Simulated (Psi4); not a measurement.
# C3H3NO (isoxazole): CCSD(T)/def2-SVP

Aim: the energy change on altering one bond length of C3H3NO (isoxazole) at CCSD(T)/def2-SVP, from 2 runs. 

The calculation is run with Psi4 1.11.

## 1. The molecule

C3H3NO has 8 atoms, charge 0, and is taken as a singlet. As SMILES, `c1cnoc1`. The shape is that of a PBE0-D4/def2-TZVP optimisation.

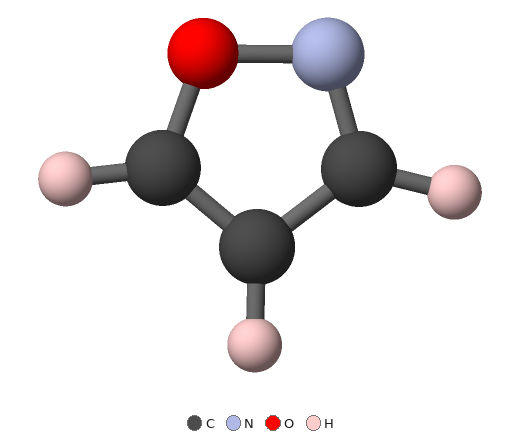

The structure, seen from a chosen angle (carbon dark grey, nitrogen light blue, oxygen red, hydrogen pink).

## 2. The energy at CCSD(T)/def2-SVP

The input, c3h3no.xyz:

```xyz
8
C3H3NO
C     -0.448560     0.323920     0.550530
C      0.930390     0.004240     0.565420
N      1.319760    -0.531700    -0.555820
O      0.201800    -0.582400    -1.350410
C     -0.833500    -0.073710    -0.683040
H     -1.046700     0.771910     1.325180
H      1.652480     0.146850     1.356160
H     -1.775670    -0.059120    -1.208020
```

The input, c3h3no_ase.py:

```python
import numpy as np
from ase.calculators.psi4 import Psi4
from ase.io import read

a = read('c3h3no.xyz')
calc = Psi4(atoms=a, method='ccsd(t)', basis='def2-SVP', memory='2200MB', num_threads=1, charge=0, multiplicity=1, label='calc')
calc.psi4.set_options({'puream': True, 'e_convergence': 1e-09, 'd_convergence': 1e-08, 'scf_type': 'pk', 'num_frozen_docc': 5})
a.calc = calc

print(f'energy: {a.get_potential_energy():.6f} eV')
```

On the command line:

```bash
$ python c3h3no_ase.py
```

calc.dat:

```text
[...]
  Running in c1 symmetry.
[...]
  Nuclear repulsion =  163.234937886491196
[...]
  Multiplicity = 1
[...]
  Nalpha       = 18
  Nbeta        = 18
[...]
    Number of basis functions: 85
[...]
   @RHF iter   1:  -244.32823109629189   -3.25566e-01   3.84992e-03 ADIIS/DIIS
[...]
   @RHF iter  14:  -244.39662940251176   -7.47491e-12   7.97050e-09 DIIS
[...]
    Orbital Energies [Eh]
    ---------------------
    Doubly Occupied:
       1A    -20.646557     2A    -15.622293     3A    -11.323904
       4A    -11.285593     5A    -11.248667     6A     -1.502188
       7A     -1.161993     8A     -1.073797     9A     -0.842030
      10A     -0.813720    11A     -0.752771    12A     -0.669733
      13A     -0.628987    14A     -0.595856    15A     -0.576552
      16A     -0.482961    17A     -0.434141    18A     -0.376811
[...]
  @RHF Final Energy:  -244.39662940251176
   => Energetics <=
    Nuclear Repulsion Energy =            163.2349378864911955
    One-Electron Energy =                -655.1860242322645718
    Two-Electron Energy =                 247.5544569432616129
    Total Energy =                       -244.3966294025117634
[...]
 Multipole Moments:
 ------------------------------------------------------------------------------------
     Multipole            Electronic (a.u.)      Nuclear  (a.u.)        Total (a.u.)
 ------------------------------------------------------------------------------------
 L = 1.  Multiply by 2.5417464519 to convert [e a0] to [Debye]
 Dipole X            :          0.8386923           -1.7646053           -0.9259130
 Dipole Y            :         -0.7978600            1.3282206            0.5303606
 Dipole Z            :         -1.5147532            2.3020241            0.7872708
 Magnitude           :                                                    1.3260439
[...]
      * MP2 total energy                      = -245.132934310685044
[...]
      * CCSD total energy                     = -245.154167209755968
[...]
      * CCSD(T) total energy                  = -245.185271300652602
```

Standard output:

```text
energy: -6671.831065 eV
```

Run time: 26 s. Hardware: 1 thread of Intel Xeon 6975P-C (Granite Rapids), shared host; peak memory 0.52 GiB.

## 3. The distorted shape, same level

The input, job.json:

```json
{
 "schema_name": "qcschema_input",
 "schema_version": 1,
 "molecule": {
  "schema_name": "qcschema_molecule",
  "schema_version": 2,
  "symbols": ["C", "C", "N", "O", "C", "H", "H", "H"],
  "geometry": [-1.93927474, 0.39652879, -0.15505014, 0.6665631, -0.20757886, -0.12691212, 1.40236576, -1.22035868, -2.24574864, -0.71027246, -1.31616779, -3.74730612, -2.66670592, -0.35488301, -2.48615959, -3.06959553, 1.2431072, 1.3088262, 3.12273463, 0.27750628, 2.56277098, -4.44714918, -0.3273119, -3.47822802],
  "molecular_charge": 0,
  "molecular_multiplicity": 1,
  "fix_symmetry": "c1",
  "fix_com": true,
  "fix_orientation": true
 },
 "driver": "energy",
 "model": {
  "method": "ccsd(t)",
  "basis": "def2-SVP"
 },
 "keywords": {
  "reference": "rhf",
  "puream": true,
  "e_convergence": 1e-09,
  "d_convergence": 1e-08,
  "scf_type": "pk",
  "num_frozen_docc": 5
 }
}
```

On the command line:

```bash
$ psi4 --qcschema job.json -n 1 --memory 2200MB
```

stdout:

```text
[...]
  Running in c1 symmetry.
[...]
  Nuclear repulsion =  160.535845581629872
[...]
  Multiplicity = 1
[...]
  Nalpha       = 18
  Nbeta        = 18
[...]
    Number of basis functions: 85
[...]
   @RHF iter   1:  -244.15141023873846   -4.68122e-01   3.98945e-03 DIIS/ADIIS
[...]
   @RHF iter  14:  -244.23669778767913   -1.72804e-11   9.58326e-09 DIIS
[...]
    Orbital Energies [Eh]
    ---------------------
    Doubly Occupied:
       1A    -20.657419     2A    -15.631901     3A    -11.343011
       4A    -11.332870     5A    -11.261384     6A     -1.512282
       7A     -1.166460     8A     -1.083341     9A     -0.845481
      10A     -0.794474    11A     -0.736520    12A     -0.679271
      13A     -0.630308    14A     -0.586565    15A     -0.502228
      16A     -0.443694    17A     -0.431556    18A     -0.384802
[...]
  @RHF Final Energy:  -244.23669778767913
   => Energetics <=
    Nuclear Repulsion Energy =            160.5358455816298715
    One-Electron Energy =                -649.4979539289945478
    Two-Electron Energy =                 244.7254105596855425
    Total Energy =                       -244.2366977876791339
[...]
 Multipole Moments:
 ------------------------------------------------------------------------------------
     Multipole            Electronic (a.u.)      Nuclear  (a.u.)        Total (a.u.)
 ------------------------------------------------------------------------------------
 L = 1.  Multiply by 2.5417464519 to convert [e a0] to [Debye]
 Dipole X            :         22.8523665          -23.8961348           -1.0437683
 Dipole Y            :         19.3863667          -18.8741500            0.5122167
 Dipole Z            :         62.5852441          -61.9140514            0.6711927
 Magnitude           :                                                    1.3425043
[...]
      * MP2 total energy                      = -244.992629160613063
[...]
      * CCSD total energy                     = -245.020011648128474
[...]
      * CCSD(T) total energy                  = -245.055901519414078
[...]
```

The result, in JSON:

```text
{
 "driver": "energy",
 "model": {
  "method": "ccsd(t)",
  "basis": "def2-SVP"
 },
 "success": true,
 "return_result": -245.05590151941408,
 "properties": {
  "calcinfo_nbasis": 85,
  "calcinfo_nmo": 85,
  "calcinfo_nalpha": 18,
  "calcinfo_nbeta": 18,
  "calcinfo_natom": 8,
  "nuclear_repulsion_energy": 160.53584558162987,
  "return_energy": -245.05590151941408,
  "scf_one_electron_energy": -649.4979539289945,
  "scf_two_electron_energy": 244.72541055968554,
  "scf_dipole_moment": [-1.0437683085833918, 0.5122167280252015, 0.6711927109400477],
  "scf_total_energy": -244.23669778767913,
  "scf_iterations": 14,
  "mp2_same_spin_correlation_energy": -0.19915208285461228,
  "mp2_opposite_spin_correlation_energy": -0.5567792900769295,
  "mp2_singles_energy": -1.6918902953190885e-27,
  "mp2_doubles_energy": -0.7559313729315418,
  "mp2_correlation_energy": -0.7559313729315418,
  "mp2_total_energy": -244.99262916061306,
  "ccsd_same_spin_correlation_energy": -0.17164648095827217,
  "ccsd_opposite_spin_correlation_energy": -0.6116673794886828,
  "ccsd_singles_energy": 0.0,
  "ccsd_doubles_energy": -0.783313860446955,
  "ccsd_correlation_energy": -0.783313860446955,
  "ccsd_total_energy": -245.02001164812847,
  "ccsd_iterations": 20,
  "ccsd_prt_pr_correlation_energy": -0.8192037317325477,
  "ccsd_prt_pr_total_energy": -245.05590151941408
 }
}
```

It took 30 s on 1 thread of Intel Xeon 6975P-C (Granite Rapids), shared host; peak memory 0.51 GiB.

## 4. What came out

At CCSD(T)/def2-SVP, 5 core orbitals frozen:

| quantity | value |
| --- | --- |
| first shape: total energy | -245.18527 Eh |
| first shape: HOMO energy (Hartree–Fock orbitals) | -10.25 eV |
| first shape: LUMO energy (Hartree–Fock orbitals) | 3.51 eV |
| first shape: HOMO–LUMO gap (Hartree–Fock orbitals) | 13.76 eV |
| first shape: correlation energy (5 core orbitals frozen) | -788.6 mEh |
| first shape: (T) correction | -31.10 mEh |
| first shape: T1 diagnostic | 0.016 |
| distorted shape: total energy | -245.05590 Eh |
| distorted shape: HOMO energy (Hartree–Fock orbitals) | -10.47 eV |
| distorted shape: LUMO energy (Hartree–Fock orbitals) | 1.05 eV |
| distorted shape: HOMO–LUMO gap (Hartree–Fock orbitals) | 11.52 eV |
| distorted shape: correlation energy (5 core orbitals frozen) | -819.2 mEh |
| distorted shape: (T) correction | -35.89 mEh |
| distorted shape: T1 diagnostic | 0.017 |
| energy change with the C2–H7 bond stretched from 1.080 to 1.944 Å | 3.520 eV |

**Reading.** With the C2–H7 bond stretched from 1.080 to 1.944 Å the energy rises by 3.52 eV (81 kcal/mol). The first shape isn't relaxed at this level, so the change isn't measured from a minimum. A restricted reference can't describe the breaking bond well at this length. The triples (first shape) make up 3.9 % of the correlation energy. The triples (distorted shape) make up 4.4 % of the correlation energy.
